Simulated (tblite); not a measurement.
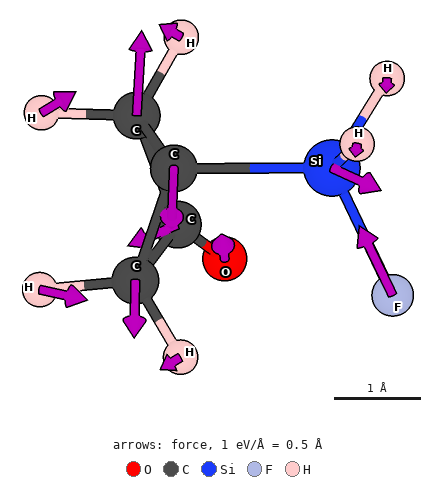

Starting geometry of C4H6FOSi (multiplicity 2) with the computed forces as purple arrows. A ball-and-stick model, seen from a free direction.

Level of theory: GFN2-xTB geometry optimisation, gas phase (tblite 0.8.0). 

> Is this structure relaxed? If not, where do the atoms go?

It isn't relaxed: the largest force vector, on a C atom, is 2.40 eV/Å. The final displacements have little in common with the starting forces (cosine between the two patterns 0.29). The O atom moves most after the best rigid fit: 2.35 Å. By element the largest moves are O 2.35 Å, H 1.44 Å, F 1.34 Å, C 0.95 Å, Si 0.39 Å. Among the contacts that change: F–Si 1.690 → 1.612 Å, C–H 1.127 → 1.093 Å, C–C 1.533 → 1.502 Å, C–Si 1.866 → 1.841 Å. Bond angles that change, for instance: Si–C–C 110.6° → 133.6°, C–C–Si 113.8° → 133.6°, H–C–H 116.5° → 107.1°. After 105 geometry steps the energy has fallen by 25.9 kcal/mol.

Cost: the GFN2-xTB geometry optimisation behind this (13 atoms in its input) needed 0.47 s of wall time on one thread of Arm Neoverse V2, with a peak memory of 0.18 GiB. The host was shared with other jobs, which can slow a run.
